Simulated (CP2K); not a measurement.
**CH7GeSi (SMILES [SiH3][CH2][GeH2]): GFN1-xTB**

Aim: a single-point energy of CH7GeSi. 

Program for the calculation: CP2K 2026.2.

1 further run of the same task is left out (set aside as unsound or not needed).

**1. The structure to begin with**

CH7GeSi has 10 atoms, charge 0, and is taken as a doublet. SMILES: `[SiH3][CH2][GeH2]`. The shape comes from GFN2-xTB, which is rough for such elements, and wasn't checked as a minimum. This is one conformer, not always the lowest.

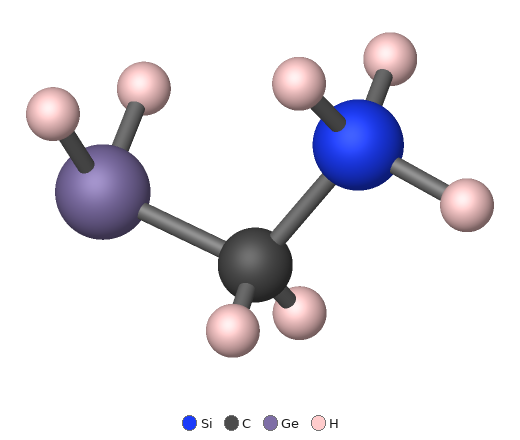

The structure, seen from a chosen angle (silicon blue, carbon dark grey, germanium purple, hydrogen pink).

**2. The energy at GFN1-xTB**

molecule.xyz

```xyz
10

Si    -1.135490     0.427340    -0.434320
C      0.132890    -0.949060    -0.105040
Ge     1.784050    -0.206480     0.768120
H     -2.306410    -0.193980    -1.067390
H     -0.563280     1.426370    -1.337640
H     -1.535160     1.048660     0.828920
H     -0.295320    -1.715120     0.540180
H      0.416350    -1.437050    -1.036570
H      1.265940     0.619960     1.991870
H      2.236430     0.979350    -0.148140
```

mol.inp

```
&GLOBAL
  PROJECT_NAME mol
  RUN_TYPE ENERGY
  PRINT_LEVEL MEDIUM
&END GLOBAL

&FORCE_EVAL
  METHOD Quickstep
  &DFT
    MULTIPLICITY 2
    SPIN_POLARIZED T
    &QS
      METHOD XTB
      EPS_DEFAULT 1.0E-12
      &XTB
        GFN_TYPE 1
        CHECK_ATOMIC_CHARGES F
      &END XTB
    &END QS
    &POISSON
      PERIODIC NONE
      POISSON_SOLVER ANALYTIC
    &END POISSON
    # SCF settings
    &SCF
      SCF_GUESS ATOMIC
      EPS_SCF 1.0E-06
      MAX_SCF 50
      &OT
        MINIMIZER CG
        PRECONDITIONER FULL_ALL
      &END OT
      &OUTER_SCF
        EPS_SCF 1.0E-06
        MAX_SCF 5
      &END OUTER_SCF
    &END SCF
    # extra output
    &PRINT
      &MOMENTS
        PERIODIC F
        REFERENCE COM
        MAX_MOMENT 1
      &END MOMENTS
      &MO_CUBES
        NLUMO 1
        NHOMO -1
        WRITE_CUBE F
      &END MO_CUBES
      &HIRSHFELD OFF
      &END HIRSHFELD
    &END PRINT
  &END DFT
  &SUBSYS
    # box in angstrom
    &CELL
      ABC 16.5 15.1 15.3
      PERIODIC NONE
    &END CELL
    &TOPOLOGY
      COORD_FILE_NAME molecule.xyz
      COORD_FILE_FORMAT XYZ
      &CENTER_COORDINATES
      &END CENTER_COORDINATES
    &END TOPOLOGY
  &END SUBSYS
&END FORCE_EVAL
```

Launch:

```
$ OMP_NUM_THREADS=1 cp2k.psmp -i mol.inp > mol.out 2>&1
```

The log of the run:

```text
CP2K| version string:                                       CP2K version 2026.2
[...]
 GLOBAL| Method name                                                        CP2K
[...]
 GLOBAL| Run type                                                         ENERGY
[...]
                             - Atoms:                                         10
[...]
                             - Spherical basis functions:                     36
[...]
 Number of electrons:                                                         10
[...]
     1 OT CG       0.15E+00    0.0     0.07096189        -9.2326128941 -9.23E+00
[...]
    19 OT CG       0.19E+00    0.0     0.00000086        -9.3438423958 -1.60E-10
  *** SCF run converged in    19 steps ***
[...]
 TB_DIPOLE| Moment [Debye]         -0.13576149      -0.77859912      -0.19397600
 TB_DIPOLE| Derivative [a.u.]       0.00000000       0.00000000       0.00000000
[...]
 ENERGY| Total FORCE_EVAL ( QS ) energy [hartree]             -9.343842395798655
[...]
```

Wall time 2.4 s (1 thread of Intel Xeon Platinum 8259CL at 2.50GHz (Skylake/Cascade Lake), shared host); peak memory 0.2 GiB.

**3. Summary of results**

At GFN1-xTB:

| quantity | value |
| --- | --- |
| total energy | -9.34384 Eh |
| dipole moment (from atomic charges alone) | 0.81 D |
| HOMO energy (highest over α and β) | -9.99 eV |
| dispersion energy | -8.51 kJ/mol |

In words: The dipole comes from point charges on the atoms alone, without atomic dipoles, so it is partial.
